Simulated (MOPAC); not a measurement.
## Single-point calculation of Ge$_{2}$H$_{5}$OF (charge +1)

System: Ge$_{2}$H$_{5}$OF, charge +1, multiplicity 2.
Method: PM6-D3, unrestricted, dispersion D3 (MOPAC 23.2.5).

The geometry was optimised with PM6-D3.

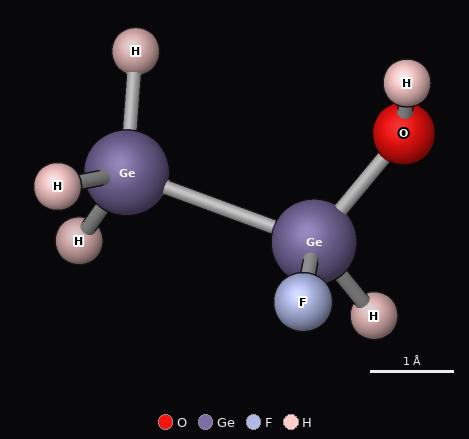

**Figure 1.** The structure (ball-and-stick view, seen at a tilt). Sticks mark near contacts.

## The input (run.mop)
```
UHF DOUBLET 1SCF DISP CHARGE=1 PM6-D3 THREADS=1 AUX(PRECISION=6)


O     -1.157037 1     0.368812 1     1.660780 1
Ge    -0.860154 1     0.415238 1    -0.059773 1
F     -0.498818 1     2.107884 1    -0.280266 1
Ge     1.242623 1    -0.773143 1    -0.634262 1
H     -0.716597 1     0.735582 1     2.376791 1
H     -2.151620 1     0.068448 1    -0.701551 1
H      1.021068 1    -1.560710 1    -1.923492 1
H      1.598300 1    -1.702873 1     0.525420 1
H      2.324429 1     0.292317 1    -0.825834 1
```

Command:
```bash
mopac run.mop
```

## Output
```
MOPAC v23.2.5
PM6-D3 CALCULATION RESULTS

 *  PM6-D3     - CORRECT DISPERSION USING D3 METHOD
 *  DOUBLET    - SPIN STATE DEFINED AS A DOUBLET
 *  UHF        - UNRESTRICTED HARTREE-FOCK CALCULATION
 *
 *
 *
 *                 CHARGE ON SYSTEM = +1
 *
 *
 *
 *  1SCF       - DO 1 SCF AND THEN STOP
 *  THREADS=1  - MULTI-THREADING NOT USED
 *  AUX        - OUTPUT AUXILIARY INFORMATION
 *  DISP       - PRINT DISPERSION AND HYDROGEN BOND ENERGIES
UHF DOUBLET 1SCF DISP CHARGE=1 PM6-D3 THREADS=1 AUX(PRECISION=6)

   ATOM   CHEMICAL          X               Y               Z
  NUMBER   SYMBOL      (ANGSTROMS)     (ANGSTROMS)     (ANGSTROMS)

     1       O         -1.15703700  *   0.36881200  *   1.66078000  *
     2      Ge         -0.86015400  *   0.41523800  *  -0.05977300  *
     3       F         -0.49881800  *   2.10788400  *  -0.28026600  *
     4      Ge          1.24262300  *  -0.77314300  *  -0.63426200  *
     5       H         -0.71659700  *   0.73558200  *   2.37679100  *
     6       H         -2.15162000  *   0.06844800  *  -0.70155100  *
     7       H          1.02106800  *  -1.56071000  *  -1.92349200  *
     8       H          1.59830000  *  -1.70287300  *   0.52542000  *
     9       H          2.32442900  *   0.29231700  *  -0.82583400  *

          CARTESIAN COORDINATES

    NO.       ATOM           X           Y           Z

     1         O         -1.1570      0.3688      1.6608
     2        Ge         -0.8602      0.4152     -0.0598
     3         F         -0.4988      2.1079     -0.2803
     4        Ge          1.2426     -0.7731     -0.6343
     5         H         -0.7166      0.7356      2.3768
     6         H         -2.1516      0.0684     -0.7016
     7         H          1.0211     -1.5607     -1.9235
     8         H          1.5983     -1.7029      0.5254
     9         H          2.3244      0.2923     -0.8258

           Empirical Formula: H5 O Ge2 F  =     9 atoms

      MOLECULAR POINT GROUP   :   C1

 DOUBLET STATE CALCULATION

          UHF CALCULATION, NO. OF ALPHA ELECTRONS =   13
                           NO. OF BETA  ELECTRONS =   12

 -------------------------------------------------------------------------------
 UHF DOUBLET 1SCF DISP CHARGE=1 PM6-D3 THREADS=1 AUX(PRECISION=6)

     1SCF WAS SPECIFIED, SO BFGS WAS NOT USED
     SCF FIELD WAS ACHIEVED

                              PM6-D3 CALCULATION

          FINAL HEAT OF FORMATION =        119.14132 KCAL/MOL =     498.48730 KJ/MOL

          TOTAL ENERGY            =     -22647.44530 KCAL/MOL = ELECTRONIC ENERGY + CORE-CORE REPULSION
          ENERGY OF ATOMS         =      22768.26964 KCAL/MOL
                              SUM =        120.82434 KCAL/MOL
          DISPERSION ENERGY       =         -1.66125 KCAL/MOL
          H-BOND ENERGY           =         -0.02177 KCAL/MOL
                              SUM =        119.14132 KCAL/MOL = FINAL HEAT OF FORMATION

          TOTAL ENERGY            =       -982.08618 EV
          ELECTRONIC ENERGY       =      -2347.80638 EV
          CORE-CORE REPULSION     =       1365.72020 EV
          COSMO AREA              =        133.51 SQUARE ANGSTROMS
          COSMO VOLUME            =        126.90 CUBIC ANGSTROMS

          IONIZATION POTENTIAL    =         15.391345 EV
          ALPHA SOMO LUMO (EV)    =        -15.391 -6.111
          BETA  SOMO LUMO (EV)    =        -16.996 -9.750
          NO. OF ALPHA ELECTRONS  =         13
          NO. OF BETA  ELECTRONS  =         12
          MOLECULAR WEIGHT        =        185.2173         POINT GROUP:  C1

          MOLECULAR DIMENSIONS (Angstroms)

            Atom       Atom       Distance
            H     7    H     5     5.17541
            H     6    H     9     4.22258
            H     8    F     3     3.83184

          SCF CALCULATIONS        =          1

          WALL-CLOCK TIME         =      0.016 SECONDS
          COMPUTATION TIME        =      0.017 SECONDS

   ATOM   CHEMICAL          X               Y               Z
  NUMBER   SYMBOL      (ANGSTROMS)     (ANGSTROMS)     (ANGSTROMS)

     1       O         -1.15703700  *   0.36881200  *   1.66078000  *
     2      Ge         -0.86015400  *   0.41523800  *  -0.05977300  *
     3       F         -0.49881800  *   2.10788400  *  -0.28026600  *
     4      Ge          1.24262300  *  -0.77314300  *  -0.63426200  *
     5       H         -0.71659700  *   0.73558200  *   2.37679100  *
     6       H         -2.15162000  *   0.06844800  *  -0.70155100  *
     7       H          1.02106800  *  -1.56071000  *  -1.92349200  *
     8       H          1.59830000  *  -1.70287300  *   0.52542000  *
     9       H          2.32442900  *   0.29231700  *  -0.82583400  *

                             CARTESIAN COORDINATES

   1    O       -1.157037000     0.368812000     1.660780000
   2   Ge       -0.860154000     0.415238000    -0.059773000
   3    F       -0.498818000     2.107884000    -0.280266000
   4   Ge        1.242623000    -0.773143000    -0.634262000
   5    H       -0.716597000     0.735582000     2.376791000
   6    H       -2.151620000     0.068448000    -0.701551000
   7    H        1.021068000    -1.560710000    -1.923492000
   8    H        1.598300000    -1.702873000     0.525420000
   9    H        2.324429000     0.292317000    -0.825834000

           Empirical Formula: H5 O Ge2 F  =     9 atoms

      MOLECULAR POINT GROUP   :   C1

          ALPHA EIGENVALUES
 -43.58827 -34.84556 -25.88008 -24.47646 -21.74571 -20.11015 -19.57606 -18.95299
 -18.68028 -17.66533 -17.30529 -17.17706 -15.39135  -6.11090  -4.64696  -4.25840
  -3.09087  -2.72769  -2.67821  -1.88568   0.91168

           BETA EIGENVALUES
 -43.50239 -33.92840 -25.54799 -24.25008 -21.35924 -19.79595 -19.52980 -18.30347
 -17.60092 -17.29535 -17.04245 -16.99589  -9.75024  -5.68572  -4.38763  -4.18747
  -2.64601  -2.56530  -2.54645  -1.82029   1.07096

              NET ATOMIC CHARGES AND DIPOLE CONTRIBUTIONS

  ATOM NO.   TYPE          CHARGE      No. of ELECS.   s-Pop       p-Pop
    1          O          -0.601021        6.6010     1.69506     4.90596
    2         Ge           1.172859        2.8271     1.19909     1.62805
    3          F          -0.431097        7.4311     1.96548     5.46561
    4         Ge          -0.035370        4.0354     1.25742     2.77795
    5          H           0.368840        0.6312     0.63116
    6          H           0.111929        0.8881     0.88807
    7          H           0.133855        0.8661     0.86614
    8          H           0.133095        0.8669     0.86690
    9          H           0.146911        0.8531     0.85309
 DIPOLE           X         Y         Z       TOTAL
 POINT-CHG.     0.160    -3.966    -1.323     4.184
 HYBRID         0.198     0.673     0.778     1.048
 SUM            0.358    -3.293    -0.545     3.357

          ATOMIC ORBITAL ELECTRON POPULATIONS

     Atom    s        px        py        pz
    1  O   1.69506   1.64534   1.82206   1.43856
    2 Ge   1.19909   0.62509   0.50403   0.49893
    3  F   1.96548   1.94823   1.55364   1.96375
    4 Ge   1.25742   0.75369   0.97965   1.04460
    5  H   0.63116
    6  H   0.88807
    7  H   0.86614
    8  H   0.86690
    9  H   0.85309

                    (SZ)    =    0.500000
                    (S**2)  =    0.761397

          ATOMIC ORBITAL SPIN POPULATIONS

    Atom   Total    s     px     py     pz
         Atomic
    1  O  0.2553  0.014  0.179  0.038  0.024
    2 Ge  0.0783 -0.029  0.123  0.010 -0.026
    3  F  0.0346  0.000  0.015  0.021 -0.002
    4 Ge  0.4573  0.005  0.333  0.092  0.027
    5  H -0.0172 -0.017
    6  H  0.1532  0.153
    7  H  0.0123  0.012
    8  H  0.0106  0.011
    9  H  0.0157  0.016

 *                    *
 * JOB ENDED NORMALLY *
 *                    *

 TOTAL JOB TIME:             0.03 SECONDS

 == MOPAC DONE ==
```

## Key numbers

```json
{"quantity": "outcome", "value": "converged"}
{"quantity": "total energy", "value": "−36.091001 hartree"}
{"quantity": "dispersion energy", "value": "−0.002647 hartree"}
{"quantity": "heat of formation", "value": "119.14 kcal/mol"}
{"quantity": "basis functions", "value": "21"}
{"quantity": "⟨S²⟩", "value": "0.761"}
{"quantity": "hardware", "value": "1 thread of Arm Neoverse N1, 16 GiB of memory available, shared host"}
{"quantity": "peak memory", "value": "0.09 GiB"}
```

## Notes

MOPAC's energies along a path are heats of formation.
